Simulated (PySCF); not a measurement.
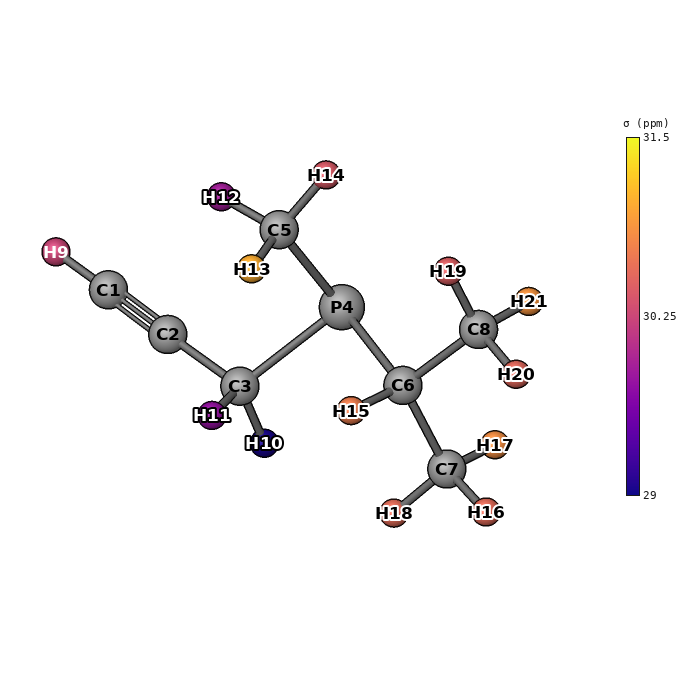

Atoms are coloured by their isotropic NMR shieldings (H only, the others grey). Computed geometry: GFN2-xTB optimisation. No frequency run is at hand to confirm it as a minimum. Method: GIAO PBE0/pcSseg-1 NMR shielding, non-relativistic, gas phase (PySCF 2.14.0).

Which H atom is the most shielded (lowest chemical shift)?

Answer. H13 (31.05 ppm).

Which H atom is the least shielded (highest chemical shift)?

Answer. H10 (29.04 ppm).

How wide is the range of H shifts?

Answer. 2.01 ppm.

List the isotropic NMR shieldings of the H atoms.

```tsv
atom	σ (ppm)
H9	30.26
H10	29.04
H11	29.79
H12	29.89
H13	31.05
H14	30.43
H15	30.71
H16	30.58
H17	30.84
H18	30.58
H19	30.47
H20	30.55
H21	30.88
```

The geometry is semi-empirical. Around P such bond lengths and angles can be off by a tenth of an ångström or more and by several degrees, and values that hang on the shape move with them.

Timing: the PBE0/pcSseg-1 NMR shielding run behind this (21 atoms in its input) took 39 s (wall time) on one thread of Intel Xeon Platinum 8375C, with a peak memory of 1 GiB. The host was shared with other jobs.
